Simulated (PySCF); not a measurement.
```xyz
11
charge 0, multiplicity 1
O     2.6503   -0.3838    0.7943
C     1.5392   -0.0785    0.4521
O     1.1699    1.2042    0.2881
Si    0.0478   -1.2207    0.0614
Ge   -1.5567    0.3811   -0.4749
H     1.8977    1.8210    0.4771
H     0.4516   -2.1118   -1.0274
H    -0.2153   -2.0183    1.2605
H    -1.8661    1.3479    0.6244
H    -1.2124    1.2482   -1.6445
H    -2.9005   -0.1867   -0.8369
```

Geometry: an end point of a reaction path computed with GFN2-xTB.

Describe the molecule in this file.

It has 11 atoms: 1 carbon, 6 hydrogen, 1 germanium, 2 oxygen and 1 silicon (CH6GeO2Si). As SMILES it reads `O=C(O)[SiH2][GeH3]`. Among its groups: carboxylic acid, Si–H bond. Coordination: 1 C trigonal planar; 1 O bent; 1 Si tetrahedral; 1 Ge tetrahedral.

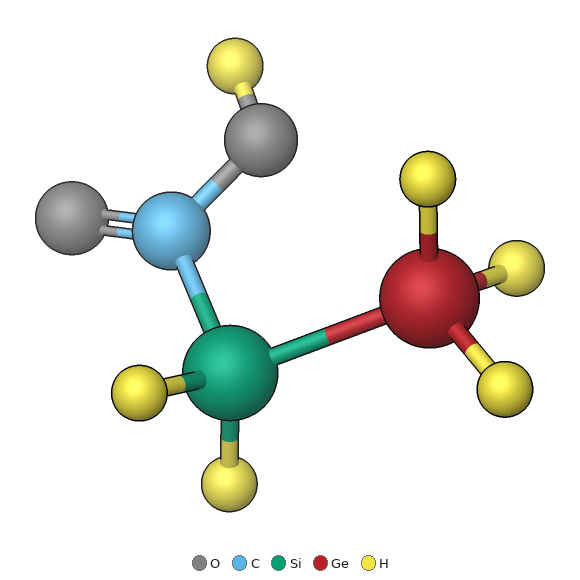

Timing: the PBE0/pcSseg-1 NMR shielding run behind this (11 atoms in its input) took 13 s of wall time on one thread of Arm Neoverse V1, with a peak memory of 0.67 GiB. The host was shared, so the time is rough.
